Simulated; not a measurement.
# Run report: OsH2, single-point calculation

- system: OsH2 (3 atoms in the cell)
- method: DFT, PBE, plane waves, PAW, no spin polarisation

The structure was made by a generator, so it may or may not be a known phase.

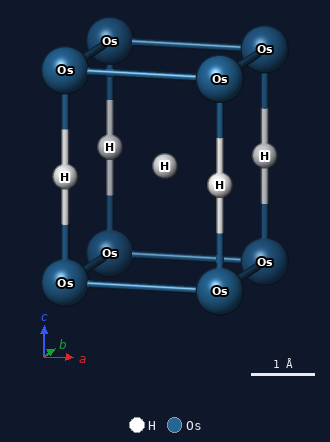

Fig. 1: The structure (ball-and-stick view of the cell of the calculation, seen slightly off an axis).

Results in brief:

| quantity | value |
| --- | --- |
| outcome | converged |
| space group (tolerance 0.01 Å) | P4/mmm (123) |
| electrons treated | 18 |
| free energy | −11412.7415 eV |
| Fermi energy | 16.007 eV |
| gap on the k-point mesh | none (metallic) |
| pressure | 0.00 GPa |
| largest force (length of the vector) | under 0.001 eV/Å |
| hardware | 1 thread of Arm Neoverse V2, 24 GiB of memory available, shared host |
| wall time | 7 s |
| peak memory | 0.34 GiB |

Settings chosen away from the usual ones: scf.eigensolver.kind set to davidson. Spin–orbit coupling is left out, which matters for Os.

The input:
```yaml
crystal:
  lattice:
    - [2.5825615214, 0.0, 0.0]
    - [0.0, 2.5825615214, 0.0]
    - [0.0, 0.0, 3.4710081415]
  atoms:
    - { symbol: H, position: [0.5, 0.5, 0.5] }
    - { symbol: H, position: [0.0, 0.0, 0.5] }
    - { symbol: Os, position: [0.0, 0.0, 0.0] }
basis:
  ecutwfc: 420
kpoints:
  mp_grid: { grid: [18, 18, 14] }
hamiltonian:
  xc: pbe
scf:
  occupations: { method: gaussian, width: 0.1 }
  eigensolver: { kind: davidson }
output:
  forces: true
  eigenvalues: true
  stress: true
```

Command:
```bash
dft run input.yaml --threads 1 --pin off --max-ram 2560MiB --backend cpu --events-out ev --progress --plain --runs-dir out
```

The program's output:
```
Engine: dft, aarch64-unknown-linux-gnu
Pseudopotentials: kind: paw
Pseudopotential: H, paw, valence charge 1, recommended cutoff 420 eV (normal), H.paw
Pseudopotential: Os, paw, valence charge 16, recommended cutoff 420 eV (normal), Os.paw
Functional definition: PBE
  parameter kappa = 0.804
  parameter beta = 0.06672455060314922
  exchange = pbe_x(kappa = kappa, mu = beta*pi^2/3)
  correlation = pbe_c(beta = beta)
Crystal: 3 atoms, lattice volume = 23.150 Å³
Basis set: ecut = 420 eV, 455 PW (Γ), exchange–correlation on 36×36×48 points (8 copies of the dense FFT grid, shifted against one another)
Bands: 13, of which v1, the nominal top of the filled ones, is band 9 counted from 1 (8 counted from 0)
Symmetry: 16 space group operations
Space group: P4/mmm (ITA 123), of the structure as read, at distance tolerance 2.9e-5 Å
k-points: 440 of 4536
Non-local potential: H, projectors of the file, l = 0: 2, l = 1: 1
Non-local potential: Os, projectors of the file, l = 0: 3, l = 1: 2, l = 2: 2, l = 3: 1
PAW form: soft (Blöchl's): semilocal exchange-correlation on the pseudo side does not see the compensation charge
PAW one-centre angular grid: H, 110 points (default); XC on 64 Gauss nodes
PAW one-centre angular grid: Os, 590 points (default); XC on 64 Gauss nodes
Initial density: superposition of atomic densities (neutral atoms: chi_scale 0, normalization atom), corrected by the library's trained network
Initial wavefunctions: pseudopotential atomic-orbital guess
Functional: x = pbe(κ = 0.804, μ = 0.2195149727645171), c = pbe(β = 0.06672455060314922)
SCF iter   1: F=—  HF=-11412.743783 eV  |F-HF|=—  |Δ(HF+E_count)|=         —  Δρ=1.30e-2  dr2=1.74e-2  ethr=1.77e-3  ⟨swp⟩=6.3  Hψ=22670  notcnv=0
preconditioner: auto → none  [metal: Δε(μ)=0.005 eV  Ē_g=8.799 eV  σ=0.100 eV  W_gap=0.03  n_scr=6 (ndim 8)  ℏωp=24.4 eV  f_vac=0.000  D(μ)=1.99/eV (n_scr^D=28)  sad-step TF]
SCF iter   2: F=—  HF=-11412.742474 eV  |F-HF|=—  |Δ(HF+E_count)|=   1.31e-3  Δρ=7.22e-3  dr2=6.61e-3  ethr=9.66e-5  ⟨swp⟩=2.0  Hψ=9825  notcnv=0
iter 3 solved again at ethr=1.08e-6 eV; its pass at ethr=3.67e-5 eV (dr2=1.94e-4 eV) is discarded
SCF iter   3: F=—  HF=-11412.741524 eV  |F-HF|=—  |Δ(HF+E_count)|=   9.51e-4  Δρ=1.00e-3  dr2=2.01e-4  ethr=1.08e-6  ⟨swp⟩=2.1  Hψ=19695  notcnv=0
SCF iter   4: F=—  HF=-11412.741508 eV  |F-HF|=—  |Δ(HF+E_count)|=   1.57e-5  Δρ=3.87e-4  dr2=2.34e-5  ethr=1.08e-6  ⟨swp⟩=3.0  Hψ=10537  notcnv=0
SCF iter   5: F=—  HF=-11412.741468 eV  |F-HF|=—  |Δ(HF+E_count)|=   4.03e-5  Δρ=7.14e-5  dr2=5.91e-7  ethr=1.30e-7  ⟨swp⟩=2.5  Hψ=10021  notcnv=0
SCF iter   6: F=-11412.741468 eV  HF=-11412.741468 eV  |F-HF|=2.57e-9  |Δ(HF+E_count)|=   3.58e-7  Δρ=6.11e-6  dr2=5.75e-9  ethr=3.29e-9  ⟨swp⟩=3.0  Hψ=11074  notcnv=0
the search or the solves at the SCF's close seem to have found levels that the self-consistency loop had missed (the run counts 5). By its estimate they hold under 1e-12 electrons; where the run keeps them, the occupations were computed again with them
SCF 1 converged in 6 iterations: F = -11412.741468 eV  dr2 = 5.75e-9
  Residual-converged pass: ⟨swp⟩=3.0  Hψ=11530  notcnv=0  max |occ|·‖R‖ = 6.7e-6 eV (tolerance 6.7e-6 eV)  dr2=6.32e-9  dr2_onsite=2.30e-10  max |Δocc| = 4.7e-9
  greatest PAW one-centre occupation: 1.000 electrons in one spin orbital (limit 2), on the Os atom at site 2 (counted from 0), in its partial waves of l = 0
SCF converged after 6 iterations
Free energy (F): -11412.741468 eV
Harris-Foulkes:  -11412.741468 eV  (|F-HF|=2.57e-9)
Internal energy: -11412.731060 eV  (E = F + TS)
E sigma→0 (E₀):  -11412.736264 eV
Entropy (-TS):   -0.010408 eV (-3.469 meV/atom)
Fermi energy:    16.006963 eV
--- Per-component energies (eV) ---
  E_band       = -198.287928
  E_kinetic    = 588.560978
  E_local      = -1309.685931  (includes V_loc(G=0)·N_el)
  E_nonlocal   = 1.236577
  E_hartree    = 518.951614
  E_xc         = -283.129176
  E_vxc        = -305.317020  (∫ρ·V_xc dr)
  E_paw        = -9012.928640  (= ΣΔE_a)
  E_vpaw       = -210.986265  (= ΣTr[D̂ρ^β])
  E_aug_tail   = -0.001992  (compensation charges beyond the density's cutoff)
  E_ewald      = -1915.734491
  E_smearing   = -0.010408  (= −TS)
  E_closure    = -0.000000  (closes the sum)
  Σ components = -11412.741468   (vs F -11412.741468, Δ=0.00e0)
--- Forces (eV/Å), atoms counted from 1 ---
  atom   1  H      0.00000000     0.00000000     0.00000000
  atom   2  H     -0.00000000    -0.00000000     0.00000000
  atom   3  Os    -0.00000000     0.00000000     0.00000000
  max |Σ_I F_I| component: 3.14e-31 eV/Å
--- Stress (GPa, compression-positive) ---
       -0.001334       0.000000       0.000000
        0.000000      -0.001334       0.000000
        0.000000       0.000000      -0.000915
  P = ⅓ Tr σ = -0.0012 GPa (-0.012 kbar)
--- Band table (eV; the first three rows and the last of 440) ---
  k-point 0: bands = ["-70.1954", "-29.7663", "-29.1720", "-29.1720", "3.9931", "9.3224", "10.6424", "16.6615", "16.6615", "18.3328", "20.1491", "20.6596", "27.9885"]
  k-point 1: bands = ["-70.1954", "-29.7698", "-29.1719", "-29.1719", "4.0843", "9.3396", "10.6473", "16.6286", "16.6286", "18.3339", "19.0885", "21.6094", "27.8419"]
  k-point 2: bands = ["-70.1952", "-29.7792", "-29.1716", "-29.1716", "4.3525", "9.3805", "10.6612", "16.5381", "16.5381", "17.8444", "18.3372", "22.3720", "27.6944"]
  k-point 439: bands = ["-70.0729", "-29.9507", "-29.9507", "-29.6411", "10.1895", "11.9925", "11.9925", "14.0223", "14.4147", "16.0679", "20.6125", "23.8888", "23.8888"]
```

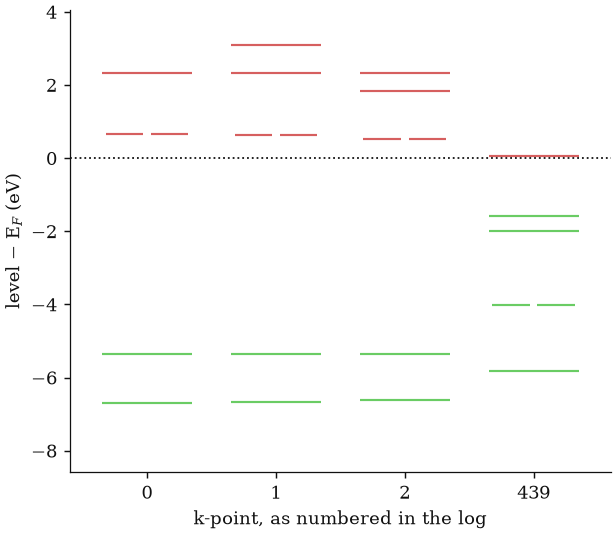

Fig. 2: Kohn–Sham levels near the Fermi level (dotted) at the few k-points that the log prints; levels within 0.02 eV of each other stand side by side. The system is metallic on the full mesh.
